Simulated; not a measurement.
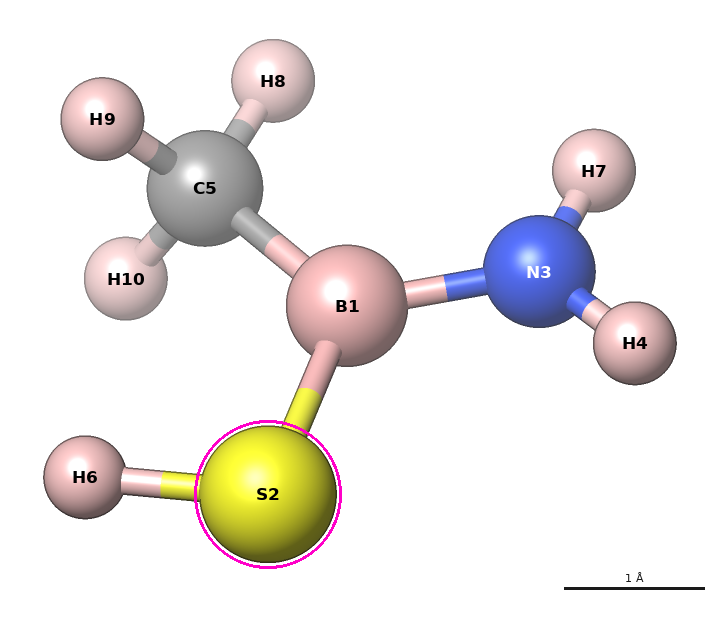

Orthographic view. Atoms fade into the background with distance from the viewer. The computed structure is the end point of a PBE0-D4/def2-TZVP optimisation.

**Which atoms are bonded to the circled atom?**

The circled atom is S2; it is bonded to B1, H6.

**Which two atoms are farthest apart in space?**

H6 and H7, 4.49 Å.

**What is the shortest path along bonds from the circled atom to H7?**

S2–B1–N3–H7, 3 bonds; through space the two are 3.71 Å apart.

Cost: the PBE0-D4/def2-TZVP run behind this (10 atoms in its input) took 39 s of wall time on 4 threads of Intel Xeon Platinum 8488C. The host was shared, and the program was a development build.
